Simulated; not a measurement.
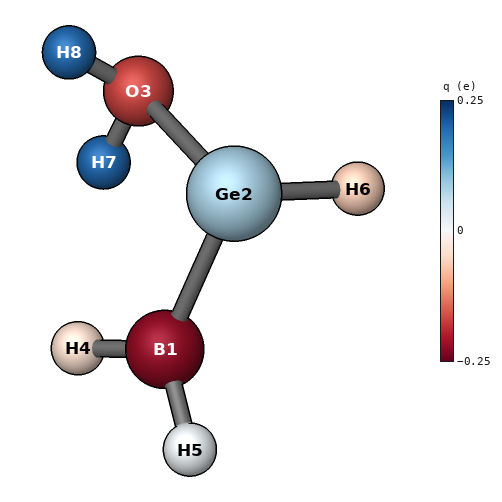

Atoms are coloured by their Mulliken charges. The geometry was computed by an optimisation with PBE-D4/def2-SVP. No frequency run is at hand to confirm it as a minimum. Properties computed with RKS PBE-D4/def2-SVP.

Which atom carries the highest charge (most positive or least negative)?

H7, H8 (0.20 e).

And the lowest?

B1 (−0.22 e).

List the Mulliken charges.

| atom | value (e) |
| --- | --- |
| B1 | −0.22 |
| Ge2 | 0.08 |
| O3 | −0.17 |
| H4 | −0.04 |
| H5 | 0.01 |
| H6 | −0.06 |
| H7 | 0.20 |
| H8 | 0.20 |

Mulliken values depend strongly on the basis set and can even reverse the polarity of a bond.

Time and hardware: the run behind this (8 atoms in its input) took 15 s of wall time on 2 threads of AMD EPYC 7B13. The host was shared, and the program was a development build.
